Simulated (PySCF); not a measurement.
# quartet NCO at 4 levels

We compute a comparison of 4 runs (UHF/STO-3G, UHF/3-21G, UB3LYP/6-31G*, USCS-MP2/cc-pVTZ) of quartet NCO. Input form: a Python script.

The results are computed with PySCF 2.14.0.

### Step 1. The structure to begin with

The species is NCO (3 atoms), meant as a quartet with charge 0. SMILES of the parent species: `[N]=C=O`. The shape is that of a PBE0-D4/def2-TZVP optimisation. That shape belongs to the parent species and isn't relaxed for this state.

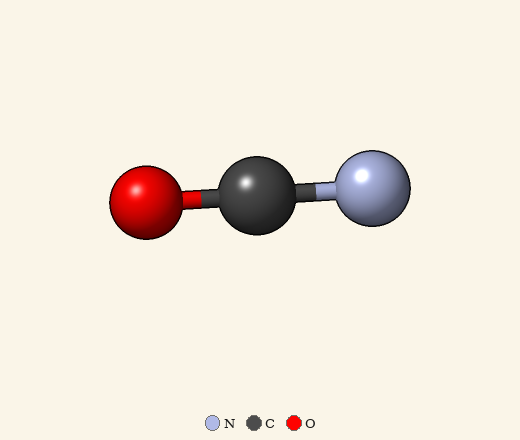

The structure, seen from a chosen angle (nitrogen light blue, carbon dark grey, oxygen red).

### Step 2. The energy at UHF/STO-3G (run 1)

Input file input.py:

```python
from pyscf import gto

mol = gto.M(
    atom='''
N      0.968200     0.423100     0.579200
C     -0.013800    -0.006000    -0.008300
O     -0.954400    -0.417100    -0.571000
''',
    basis='sto-3g',
    verbose=3,
    spin=3,
    max_memory=1860,
)

hf = mol.UHF()
hf.conv_tol = 1e-10
hf.kernel()
if not hf.converged:
    hf = hf.newton().run(hf.mo_coeff, hf.mo_occ)

etot = hf.e_tot
print(f'total energy: {etot:.8f} hartree')
```

Run with:

```bash
$ OMP_NUM_THREADS=1 python input.py
```

Standard output:

```text
WARN: HOMO 0.27637710673283 >= LUMO -0.242980699686829

converged SCF energy = -164.724030279446  <S^2> = 3.8938959  2S+1 = 4.0713123
total energy: -164.72403028 hartree
```

It took 0.42 s on 1 thread of AMD EPYC 9B45 (Zen 5), shared host; peak memory 0.12 GiB.

### Step 3. The energy at UHF/3-21G (run 2)

Input file job.py:

```python
from pyscf import gto

mol = gto.M(
    atom='''
N      1.829633     0.799543     1.094529
C     -0.026078    -0.011338    -0.015685
O     -1.803555    -0.788205    -1.079034
''',
    spin=3,
    unit='bohr',
    basis='3-21g',
    verbose=4,
    max_memory=1860,
)

hf = mol.UHF()
hf.conv_tol = 1e-10
hf.kernel()
if not hf.converged:
    hf = hf.newton().run(hf.mo_coeff, hf.mo_occ)

e_tot = hf.e_tot
print('E(%s) = %.9f' % ('HF', e_tot))
```

Run with:

```bash
$ OMP_NUM_THREADS=1 python job.py
```

Standard output:

```text
PySCF version 2.14.0

[... 36 lines left out ...]
[... the frontier-level lines of each cycle are left out ...]
[... 3 lines left out ...]
[... 66 lines left out ...]
converged SCF energy = -165.981194225802  <S^2> = 3.860371  2S+1 = 4.05481
E(HF) = -165.981194226
```

It took 0.42 s on 1 thread of AMD EPYC 9B45 (Zen 5), shared host; peak memory 0.12 GiB.

Run 3 isn't shown in full; the table further down has it.

### Step 4. The energy at USCS-MP2/cc-pVTZ (run 4)

Input file calc.py:

```python
from pyscf import gto, scf, mp

mol = gto.M(
    atom='N 0.968200 0.423100 0.579200; C -0.013800 -0.006000 -0.008300; O -0.954400 -0.417100 -0.571000',
    spin=3,
    charge=0,
    basis='cc-pvtz',
    max_memory=1860,
    verbose=3,
)

myscf = scf.UHF(mol)
myscf.conv_tol = 1e-10
myscf.kernel()
if not myscf.converged:
    myscf = myscf.newton().run(myscf.mo_coeff, myscf.mo_occ)

pt = mp.MP2(myscf, frozen=3).run()
e_tot = myscf.e_tot + 1.2 * pt.e_corr_os + pt.e_corr_ss / 3
print('Final energy', e_tot)
```

Run with:

```bash
$ OMP_NUM_THREADS=1 python calc.py
```

Standard output:

```text
WARN: HOMO 0.164546673874365 >= LUMO -0.307175637779908

converged SCF energy = -166.975193745129  <S^2> = 3.8532014  2S+1 = 4.0512721
E(UMP2) = -167.449946103376  E_corr = -0.474752358247456
E(SCS-UMP2) = -167.431947855078  E_corr = -0.456754109948796
Final energy -167.4319478550778
```

Run time: 1.8 s. Hardware: 1 thread of AMD EPYC 9B45 (Zen 5), shared host; peak memory 0.21 GiB.

### Step 5. All runs side by side

| run | level | integration grid | frozen core orbitals | energy (Eh) | dipole moment (D) of the reference | HOMO energy (eV) | LUMO energy (eV) | wall time |
| --- | --- | --- | --- | --- | --- | --- | --- | --- |
| 1 | UHF/STO-3G | – | – | -164.724030 | 0.59 | -3.90 | 4.16 | 0.42 s |
| 2 | UHF/3-21G | – | – | -165.981194 | 0.10 | -6.19 | 0.28 | 0.42 s |
| 3 | UB3LYP/6-31G* (spherical functions) | 5 | – | -167.754443 | 0.13 | -1.79 | – | 3.6 s |
| 4 | USCS-MP2/cc-pVTZ | – | 3 | -167.431948 | 0.57 | -6.22 | -0.32 | 1.8 s |

### Step 6. Results

| quantity | value |
| --- | --- |
| run 4: total energy | -167.43195 Eh |
| run 4: dipole moment (Hartree–Fock density) | 0.57 D |
| run 4: HOMO energy (Hartree–Fock orbitals) (highest over α and β) | -6.22 eV |
| run 4: LUMO energy (Hartree–Fock orbitals) (lowest over α and β) | -0.32 eV |
| run 4: correlation energy (3 core orbitals frozen) | -456.8 mEh |
| run 4: ⟨S²⟩ of the reference determinant | 3.853 |

**Reading.** Over runs 1, 2, 3 the dipole moment (its size) runs from 0.10 D (UHF/3-21G) to 0.59 D (UHF/STO-3G). The two dipoles point in opposite directions. In run 1 the basis is minimal, so the values are rough. Spin contamination of the reference: run 1 ⟨S²⟩ = 3.89, run 2 ⟨S²⟩ = 3.86, run 4 ⟨S²⟩ = 3.85. All runs together took 6.2 s, the longest 3.6 s.
